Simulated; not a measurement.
## Molecular dynamics, with input and output: AlPH3F (part 2 of 2)

The same run, continued: AlPH3F, SMILES [F][AlH][PH2]; RKS revPBE-d4/6-31G*. The geometry comes from this level: PBE0-D4/def2-TZVP.

Geometry of the input (Å):
```
F  -1.5385  -1.2943  0.9387
Al -0.4794  -0.7906  -0.2239
P  1.2472  0.5963  0.4453
H  -0.6789  -1.3665  -1.6791
H  1.1258  1.3811  -0.7348
H  0.3658  1.4100  1.2078
```

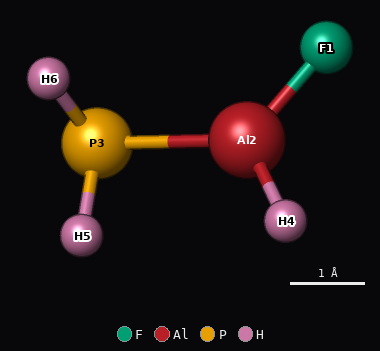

The geometry at step 33 of the log (ball-and-stick view, seen at a tilt; atoms are numbered from 1 in the order of the input).

Trajectory as extended XYZ, continued
```
6
Properties=species:S:1:pos:R:3:forces:R:3 step=16 time_fs=8.0 energy=-18648.12840 temperature=705.2
F    -1.5465   -1.3781    0.9565    0.7996   0.5667  -0.9266
Al   -0.4941   -0.7160   -0.2621   -1.3432  -0.8352   1.4133
P     1.2488    0.6230    0.4917    0.1314   0.1745  -0.9559
H    -0.8766   -1.2819   -1.7106    0.2384   0.1422  -0.0997
H     1.3296    0.9269   -0.9918   -0.0127   0.3979   1.2485
H     0.4627    1.7576    1.0060    0.1866  -0.4461  -0.6796
6
Properties=species:S:1:pos:R:3:forces:R:3 step=17 time_fs=8.5 energy=-18648.13049 temperature=661.5
F    -1.5471   -1.3820    0.9567    0.8331   0.5921  -0.9720
Al   -0.4960   -0.7128   -0.2633   -1.3858  -0.8693   1.4112
P     1.2486    0.6245    0.4930    0.0987   0.1295  -0.7643
H    -0.8838   -1.2702   -1.7188    0.2498   0.1574  -0.0450
H     1.3477    0.9034   -0.9808   -0.0132   0.4753   1.0722
H     0.4626    1.7706    0.9899    0.2175  -0.4850  -0.7022
6
Properties=species:S:1:pos:R:3:forces:R:3 step=18 time_fs=9.0 energy=-18648.13568 temperature=616.0
F    -1.5475   -1.3856    0.9568    0.8624   0.6138  -1.0141
Al   -0.4976   -0.7099   -0.2645   -1.4208  -0.8917   1.4182
P     1.2483    0.6261    0.4945    0.0620   0.0695  -0.5121
H    -0.8898   -1.2577   -1.7265    0.2580   0.1664  -0.0014
H     1.3642    0.8827   -0.9646    0.0006   0.5561   0.8236
H     0.4643    1.7830    0.9742    0.2378  -0.5142  -0.7142
6
Properties=species:S:1:pos:R:3:forces:R:3 step=19 time_fs=9.5 energy=-18648.13996 temperature=645.6
F    -1.5478   -1.3890    0.9565    0.8839   0.6313  -1.0485
Al   -0.4996   -0.7070   -0.2658   -1.4424  -0.9055   1.4266
P     1.2481    0.6277    0.4961    0.0133  -0.0046  -0.1941
H    -0.8950   -1.2450   -1.7338    0.2631   0.1718   0.0339
H     1.3798    0.8637   -0.9446    0.0289   0.6419   0.5023
H     0.4663    1.7943    0.9589    0.2531  -0.5349  -0.7202
6
Properties=species:S:1:pos:R:3:forces:R:3 step=20 time_fs=10.0 energy=-18648.14264 temperature=614.2
F    -1.5481   -1.3921    0.9559    0.8983   0.6451  -1.0770
Al   -0.5020   -0.7040   -0.2669   -1.4523  -0.9144   1.4240
P     1.2481    0.6290    0.4975   -0.0386  -0.0920   0.1604
H    -0.8988   -1.2309   -1.7418    0.2655   0.1755   0.0715
H     1.3940    0.8471   -0.9232    0.0721   0.7207   0.1312
H     0.4690    1.8035    0.9418    0.2550  -0.5348  -0.7101
6
Properties=species:S:1:pos:R:3:forces:R:3 step=21 time_fs=10.5 energy=-18648.14169 temperature=613.0
F    -1.5482   -1.3952    0.9546    0.9052   0.6551  -1.0987
Al   -0.5046   -0.7008   -0.2681   -1.4458  -0.9144   1.4247
P     1.2481    0.6300    0.4988   -0.0960  -0.1874   0.5415
H    -0.9002   -1.2154   -1.7494    0.2610   0.1726   0.0958
H     1.4068    0.8329   -0.9017    0.1273   0.7918  -0.2740
H     0.4709    1.8104    0.9236    0.2482  -0.5176  -0.6893
6
Properties=species:S:1:pos:R:3:forces:R:3 step=22 time_fs=11.0 energy=-18648.13581 temperature=652.8
F    -1.5485   -1.3978    0.9530    0.9059   0.6626  -1.1126
Al   -0.5074   -0.6974   -0.2691   -1.4251  -0.9090   1.4240
P     1.2481    0.6313    0.5005   -0.1498  -0.3105   0.9347
H    -0.9004   -1.2005   -1.7560    0.2529   0.1669   0.1109
H     1.4215    0.8202   -0.8801    0.1901   0.8576  -0.6962
H     0.4726    1.8145    0.9057    0.2260  -0.4677  -0.6608
6
Properties=species:S:1:pos:R:3:forces:R:3 step=23 time_fs=11.5 energy=-18648.12686 temperature=618.3
F    -1.5483   -1.3999    0.9510    0.8966   0.6643  -1.1123
Al   -0.5103   -0.6939   -0.2696   -1.3895  -0.8920   1.4209
P     1.2479    0.6325    0.5027   -0.2084  -0.4278   1.3258
H    -0.8996   -1.1860   -1.7603    0.2401   0.1559   0.1083
H     1.4389    0.8094   -0.8592    0.2610   0.9109  -1.1129
H     0.4753    1.8187    0.8876    0.2002  -0.4113  -0.6299
6
Properties=species:S:1:pos:R:3:forces:R:3 step=24 time_fs=12.0 energy=-18648.11666 temperature=600.2
F    -1.5482   -1.4020    0.9485    0.8773   0.6601  -1.0988
Al   -0.5135   -0.6905   -0.2696   -1.3359  -0.8605   1.4332
P     1.2474    0.6335    0.5048   -0.2697  -0.5304   1.6867
H    -0.8962   -1.1727   -1.7615    0.2189   0.1361   0.0746
H     1.4554    0.7995   -0.8404    0.3387   0.9489  -1.4990
H     0.4795    1.8235    0.8690    0.1709  -0.3541  -0.5966
6
Properties=species:S:1:pos:R:3:forces:R:3 step=25 time_fs=12.5 energy=-18648.10951 temperature=599.6
F    -1.5483   -1.4038    0.9458    0.8480   0.6500  -1.0772
Al   -0.5172   -0.6874   -0.2694   -1.2627  -0.8213   1.4369
P     1.2469    0.6347    0.5072   -0.3095  -0.6509   1.9499
H    -0.8897   -1.1605   -1.7629    0.1944   0.1163   0.0424
H     1.4707    0.7890   -0.8257    0.4076   0.9685  -1.7935
H     0.4844    1.8264    0.8506    0.1223  -0.2626  -0.5586
6
Properties=species:S:1:pos:R:3:forces:R:3 step=26 time_fs=13.0 energy=-18648.11151 temperature=581.8
F    -1.5480   -1.4054    0.9430    0.8073   0.6323  -1.0464
Al   -0.5212   -0.6848   -0.2688   -1.1675  -0.7717   1.4280
P     1.2464    0.6362    0.5101   -0.3110  -0.7900   2.0574
H    -0.8805   -1.1486   -1.7649    0.1667   0.0957   0.0130
H     1.4869    0.7782   -0.8161    0.4498   0.9654  -1.9326
H     0.4890    1.8263    0.8332    0.0547  -0.1317  -0.5194
6
Properties=species:S:1:pos:R:3:forces:R:3 step=27 time_fs=13.5 energy=-18648.12683 temperature=585.9
F    -1.5476   -1.4074    0.9400    0.7616   0.6125  -1.0095
Al   -0.5255   -0.6823   -0.2682   -1.0583  -0.7167   1.4283
P     1.2459    0.6376    0.5132   -0.2559  -0.9371   1.9603
H    -0.8699   -1.1384   -1.7651    0.1346   0.0717  -0.0336
H     1.5030    0.7692   -0.8133    0.4507   0.9347  -1.8703
H     0.4933    1.8237    0.8161   -0.0327   0.0348  -0.4753
6
Properties=species:S:1:pos:R:3:forces:R:3 step=28 time_fs=14.0 energy=-18648.15536 temperature=561.7
F    -1.5471   -1.4096    0.9370    0.7164   0.5914  -0.9717
Al   -0.5297   -0.6801   -0.2676   -0.9512  -0.6613   1.4217
P     1.2451    0.6388    0.5163   -0.1449  -1.0587   1.6551
H    -0.8593   -1.1276   -1.7656    0.1026   0.0475  -0.0788
H     1.5184    0.7633   -0.8177    0.4030   0.8751  -1.5979
H     0.4965    1.8207    0.7981   -0.1259   0.2059  -0.4284
6
Properties=species:S:1:pos:R:3:forces:R:3 step=29 time_fs=14.5 energy=-18648.18844 temperature=626.5
F    -1.5465   -1.4116    0.9343    0.6699   0.5673  -0.9332
Al   -0.5338   -0.6781   -0.2668   -0.8452  -0.6041   1.3995
P     1.2442    0.6398    0.5196   -0.0165  -1.1305   1.2461
H    -0.8485   -1.1152   -1.7671    0.0709   0.0238  -0.1149
H     1.5350    0.7592   -0.8266    0.3218   0.7993  -1.2088
H     0.4976    1.8191    0.7787   -0.2009   0.3442  -0.3886
6
Properties=species:S:1:pos:R:3:forces:R:3 step=30 time_fs=15.0 energy=-18648.21926 temperature=643.7
F    -1.5454   -1.4135    0.9318    0.6211   0.5403  -0.8908
Al   -0.5375   -0.6761   -0.2656   -0.7373  -0.5444   1.3758
P     1.2435    0.6407    0.5233    0.1051  -1.1429   0.7991
H    -0.8377   -1.1016   -1.7679    0.0380  -0.0015  -0.1569
H     1.5525    0.7559   -0.8385    0.2182   0.7174  -0.7663
H     0.4958    1.8191    0.7583   -0.2450   0.4311  -0.3610
6
Properties=species:S:1:pos:R:3:forces:R:3 step=31 time_fs=15.5 energy=-18648.24280 temperature=734.2
F    -1.5444   -1.4156    0.9291    0.5719   0.5114  -0.8448
Al   -0.5409   -0.6743   -0.2642   -0.6260  -0.4765   1.3784
P     1.2428    0.6414    0.5275    0.2331  -1.1331   0.3391
H    -0.8275   -1.0865   -1.7661    0.0005  -0.0343  -0.2309
H     1.5694    0.7543   -0.8526    0.1027   0.6310  -0.3083
H     0.4928    1.8190    0.7368   -0.2822   0.5015  -0.3335
6
Properties=species:S:1:pos:R:3:forces:R:3 step=32 time_fs=16.0 energy=-18648.25543 temperature=704.8
F    -1.5437   -1.4176    0.9262    0.5202   0.4806  -0.7932
Al   -0.5444   -0.6725   -0.2626   -0.5103  -0.4033   1.4017
P     1.2421    0.6419    0.5317    0.3607  -1.1139  -0.0937
H    -0.8167   -1.0720   -1.7618   -0.0404  -0.0722  -0.3330
H     1.5859    0.7536   -0.8677   -0.0123   0.5441   0.1231
H     0.4903    1.8192    0.7137   -0.3179   0.5647  -0.3048
6
Properties=species:S:1:pos:R:3:forces:R:3 step=33 time_fs=16.5 energy=-18648.25908 temperature=645.0
F    -1.5429   -1.4193    0.9231    0.4617   0.4443  -0.7339
Al   -0.5479   -0.6707   -0.2608   -0.3901  -0.3266   1.4135
P     1.2416    0.6422    0.5353    0.4559  -1.0537  -0.4626
H    -0.8040   -1.0589   -1.7576   -0.0804  -0.1086  -0.4332
H     1.6018    0.7546   -0.8827   -0.1179   0.4605   0.4963
H     0.4890    1.8217    0.6912   -0.3292   0.5841  -0.2801
6
Properties=species:S:1:pos:R:3:forces:R:3 step=34 time_fs=17.0 energy=-18648.25793 temperature=607.8
F    -1.5417   -1.4208    0.9200    0.3965   0.4037  -0.6694
Al   -0.5516   -0.6692   -0.2592   -0.2656  -0.2485   1.4103
P     1.2413    0.6423    0.5385    0.5016  -0.9487  -0.7450
H    -0.7895   -1.0489   -1.7542   -0.1170  -0.1408  -0.5221
H     1.6169    0.7577   -0.8947   -0.2021   0.3801   0.7815
H     0.4887    1.8269    0.6684   -0.3134   0.5542  -0.2553
6
Properties=species:S:1:pos:R:3:forces:R:3 step=35 time_fs=17.5 energy=-18648.25324 temperature=665.7
F    -1.5402   -1.4225    0.9169    0.3306   0.3633  -0.6034
Al   -0.5550   -0.6676   -0.2576   -0.1466  -0.1789   1.3963
P     1.2410    0.6423    0.5416    0.5131  -0.8010  -0.9701
H    -0.7747   -1.0412   -1.7509   -0.1501  -0.1686  -0.6030
H     1.6323    0.7605   -0.9044   -0.2738   0.3017   1.0093
H     0.4871    1.8334    0.6426   -0.2732   0.4835  -0.2291
6
Properties=species:S:1:pos:R:3:forces:R:3 step=36 time_fs=18.0 energy=-18648.24357 temperature=635.9
F    -1.5388   -1.4241    0.9140    0.2690   0.3250  -0.5421
Al   -0.5578   -0.6659   -0.2557   -0.0356  -0.1129   1.3954
P     1.2406    0.6419    0.5445    0.4927  -0.5955  -1.1564
H    -0.7586   -1.0318   -1.7468   -0.1848  -0.2000  -0.6973
H     1.6490    0.7634   -0.9127   -0.3433   0.2262   1.2041
H     0.4827    1.8409    0.6159   -0.1980   0.3570  -0.2036
6
Properties=species:S:1:pos:R:3:forces:R:3 step=37 time_fs=18.5 energy=-18648.23112 temperature=619.9
F    -1.5375   -1.4257    0.9117    0.2187   0.2948  -0.4941
Al   -0.5602   -0.6640   -0.2539    0.0619  -0.0515   1.4328
P     1.2403    0.6417    0.5472    0.4358  -0.3520  -1.2872
H    -0.7421   -1.0220   -1.7410   -0.2205  -0.2366  -0.8172
H     1.6649    0.7667   -0.9175   -0.3967   0.1559   1.3376
H     0.4773    1.8503    0.5881   -0.0991   0.1893  -0.1719
6
Properties=species:S:1:pos:R:3:forces:R:3 step=38 time_fs=19.0 energy=-18648.22055 temperature=645.7
F    -1.5365   -1.4277    0.9102    0.1786   0.2727  -0.4561
Al   -0.5626   -0.6620   -0.2517    0.1475   0.0009   1.4871
P     1.2403    0.6419    0.5498    0.3419  -0.0921  -1.3587
H    -0.7276   -1.0134   -1.7343   -0.2526  -0.2712  -0.9407
H     1.6794    0.7701   -0.9168   -0.4271   0.0910   1.3977
H     0.4714    1.8610    0.5582    0.0117  -0.0014  -0.1293
6
Properties=species:S:1:pos:R:3:forces:R:3 step=39 time_fs=19.5 energy=-18648.21298 temperature=596.1
F    -1.5355   -1.4298    0.9093    0.1405   0.2522  -0.4215
Al   -0.5651   -0.6601   -0.2493    0.2316   0.0510   1.5389
P     1.2408    0.6424    0.5523    0.2187   0.1627  -1.3738
H    -0.7131   -1.0057   -1.7280   -0.2809  -0.3026  -1.0545
H     1.6929    0.7734   -0.9102   -0.4373   0.0358   1.3902
H     0.4652    1.8722    0.5292    0.1274  -0.1991  -0.0793
6
Properties=species:S:1:pos:R:3:forces:R:3 step=40 time_fs=20.0 energy=-18648.21070 temperature=543.4
F    -1.5342   -1.4317    0.9087    0.0995   0.2289  -0.3847
Al   -0.5674   -0.6582   -0.2466    0.3118   0.0930   1.5463
P     1.2414    0.6429    0.5546    0.0931   0.3832  -1.3357
H    -0.6989   -0.9974   -1.7240   -0.3029  -0.3237  -1.1253
H     1.7047    0.7781   -0.8989   -0.4294  -0.0112   1.3250
H     0.4590    1.8817    0.5035    0.2279  -0.3701  -0.0256
6
Properties=species:S:1:pos:R:3:forces:R:3 step=41 time_fs=20.5 energy=-18648.21660 temperature=552.6
F    -1.5326   -1.4337    0.9079    0.0558   0.2007  -0.3438
Al   -0.5696   -0.6563   -0.2437    0.3843   0.1225   1.4741
P     1.2419    0.6434    0.5568   -0.0336   0.5726  -1.2440
H    -0.6878   -0.9871   -1.7247   -0.3170  -0.3262  -1.1199
H     1.7146    0.7839   -0.8828   -0.4000  -0.0533   1.2014
H     0.4539    1.8902    0.4798    0.3104  -0.5163   0.0322
6
Properties=species:S:1:pos:R:3:forces:R:3 step=42 time_fs=21.0 energy=-18648.22723 temperature=648.7
F    -1.5308   -1.4356    0.9069    0.0086   0.1676  -0.2986
Al   -0.5717   -0.6548   -0.2410    0.4594   0.1508   1.3593
P     1.2425    0.6438    0.5591   -0.1820   0.7401  -1.0806
H    -0.6781   -0.9754   -1.7280   -0.3283  -0.3199  -1.0750
H     1.7232    0.7913   -0.8606   -0.3391  -0.0915   0.9972
H     0.4488    1.8974    0.4560    0.3815  -0.6472   0.0976
6
Properties=species:S:1:pos:R:3:forces:R:3 step=43 time_fs=21.5 energy=-18648.23866 temperature=730.0
F    -1.5288   -1.4375    0.9054   -0.0483   0.1271  -0.2437
Al   -0.5737   -0.6534   -0.2382    0.5450   0.1763   1.1781
P     1.2434    0.6442    0.5615   -0.3481   0.8752  -0.8450
H    -0.6664   -0.9647   -1.7346   -0.3369  -0.3030  -0.9742
H     1.7305    0.8007   -0.8338   -0.2445  -0.1273   0.7136
H     0.4447    1.9026    0.4319    0.4328  -0.7483   0.1712
6
Properties=species:S:1:pos:R:3:forces:R:3 step=44 time_fs=22.0 energy=-18648.24568 temperature=643.3
F    -1.5266   -1.4393    0.9034   -0.1110   0.0821  -0.1820
Al   -0.5758   -0.6521   -0.2356    0.6366   0.1956   0.9354
P     1.2444    0.6445    0.5638   -0.5271   0.9685  -0.5564
H    -0.6547   -0.9561   -1.7447   -0.3424  -0.2749  -0.8153
H     1.7369    0.8088   -0.8056   -0.1228  -0.1509   0.3749
H     0.4419    1.9059    0.4083    0.4668  -0.8204   0.2435
6
Properties=species:S:1:pos:R:3:forces:R:3 step=45 time_fs=22.5 energy=-18648.24331 temperature=665.1
F    -1.5241   -1.4412    0.9011   -0.1758   0.0342  -0.1166
Al   -0.5776   -0.6508   -0.2333    0.7284   0.2138   0.6662
P     1.2454    0.6449    0.5660   -0.7173   1.0328  -0.2237
H    -0.6444   -0.9479   -1.7569   -0.3473  -0.2426  -0.6319
H     1.7427    0.8157   -0.7773    0.0202  -0.1610  -0.0044
H     0.4396    1.9083    0.3865    0.4918  -0.8771   0.3104
6
Properties=species:S:1:pos:R:3:forces:R:3 step=46 time_fs=23.0 energy=-18648.23106 temperature=649.5
F    -1.5214   -1.4429    0.8983   -0.2485  -0.0217  -0.0391
Al   -0.5795   -0.6491   -0.2306    0.8263   0.2395   0.3746
P     1.2460    0.6455    0.5681   -0.8989   1.0610   0.1433
H    -0.6352   -0.9384   -1.7699   -0.3536  -0.2113  -0.4410
H     1.7493    0.8221   -0.7494    0.1769  -0.1613  -0.4069
H     0.4396    1.9096    0.3672    0.4978  -0.9062   0.3691
6
Properties=species:S:1:pos:R:3:forces:R:3 step=47 time_fs=23.5 energy=-18648.21012 temperature=639.7
F    -1.5189   -1.4442    0.8956   -0.3232  -0.0810   0.0433
Al   -0.5816   -0.6468   -0.2277    0.9266   0.2705   0.0761
P     1.2466    0.6464    0.5700   -1.0693   1.0470   0.5316
H    -0.6283   -0.9273   -1.7834   -0.3610  -0.1820  -0.2494
H     1.7568    0.8283   -0.7227    0.3456  -0.1543  -0.8211
H     0.4419    1.9091    0.3496    0.4813  -0.9002   0.4195
6
Properties=species:S:1:pos:R:3:forces:R:3 step=48 time_fs=24.0 energy=-18648.18008 temperature=571.1
F    -1.5164   -1.4449    0.8933   -0.3952  -0.1399   0.1252
Al   -0.5836   -0.6446   -0.2249    1.0232   0.2991  -0.2457
P     1.2475    0.6473    0.5718   -1.2403   1.0091   0.9175
H    -0.6247   -0.9179   -1.7995   -0.3653  -0.1481  -0.0306
H     1.7636    0.8358   -0.6976    0.5276  -0.1452  -1.2362
H     0.4455    1.9070    0.3320    0.4500  -0.8750   0.4697
6
Properties=species:S:1:pos:R:3:forces:R:3 step=49 time_fs=24.5 energy=-18648.14519 temperature=546.6
F    -1.5140   -1.4453    0.8914   -0.4661  -0.1992   0.2082
Al   -0.5855   -0.6429   -0.2225    1.1184   0.3275  -0.5813
P     1.2484    0.6484    0.5737   -1.3813   0.9573   1.2294
H    -0.6235   -0.9103   -1.8183   -0.3669  -0.1122   0.2030
H     1.7723    0.8438   -0.6763    0.6890  -0.1426  -1.5762
H     0.4494    1.9029    0.3135    0.4069  -0.8308   0.5169
6
Properties=species:S:1:pos:R:3:forces:R:3 step=50 time_fs=25.0 energy=-18648.11428 temperature=533.9
F    -1.5119   -1.4456    0.8891   -0.5367  -0.2593   0.2939
Al   -0.5873   -0.6414   -0.2203    1.2111   0.3588  -0.9053
P     1.2487    0.6496    0.5757   -1.4515   0.9009   1.4026
H    -0.6239   -0.9039   -1.8373   -0.3670  -0.0796   0.4212
H     1.7856    0.8503   -0.6597    0.7938  -0.1577  -1.7664
H     0.4546    1.8971    0.2937    0.3503  -0.7632   0.5540
```

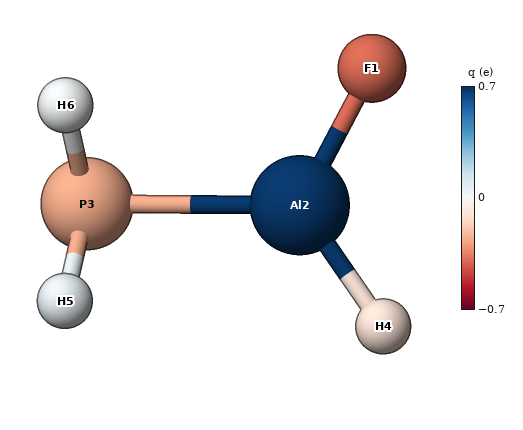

Mulliken charges, as the colour of each atom (ball-and-stick view, seen at a tilt; atoms are numbered from 1 in the order of the input). By element: F −0.39, Al +0.67, P −0.25 and H −0.09 to +0.05 e.

Results in brief

```csv
quantity,value
outcome,finished
mean temperature over the second half,622 K
trajectory,"50 steps, 25 fs"
ensemble,nvt_langevin
temperature in the input,1500 K
time step,0.5 fs
potential energy (last step),−18648.1143 eV
mean-field energy (last step),−18647.8467 eV
dispersion energy (last step),−0.2677 eV
SCF solution under orbital rotations (last step),stable
largest force (length of the vector) (last step),2.210 eV/Å
dipole moment (last step),1.52 D
hardware,"2 threads of Intel Xeon @ 2.60GHz, 23 GiB of memory available, shared host"
wall time,31 s (CPU time 58 s)
peak memory,0.13 GiB
```

So short a trajectory is not equilibrated. The logged temperature at the start can lie below the typed one, since it is counted over all degrees of freedom. The mean temperature stays far from the 1500 K of the thermostat over the second half: the run isn't equilibrated.
